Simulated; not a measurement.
# Layer-resolved density of states of eight layers of MgSe(001)

The density of states of eight layers of MgSe(001), projected onto the atoms of each layer (PBE, 8 × 8 k-points in the plane). Symbols along the top name the layers, the dashed line is the valence edge. The brightest or darkest 1 % of values share one colour.

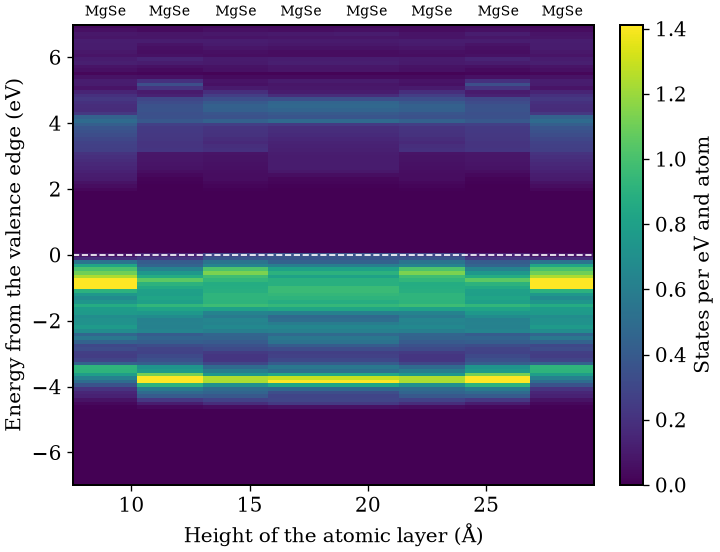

On this mesh of k-points the gap is 1.84 eV, and no layer has states in it.

Values given without a source come from calculations.

The run (relaxation of atoms and DOS, PBE, MgSe, 16 atoms, k-mesh 8×8×1, cutoff 420 eV) took 3.9 min on 4 threads of Arm Neoverse V1, shared host.
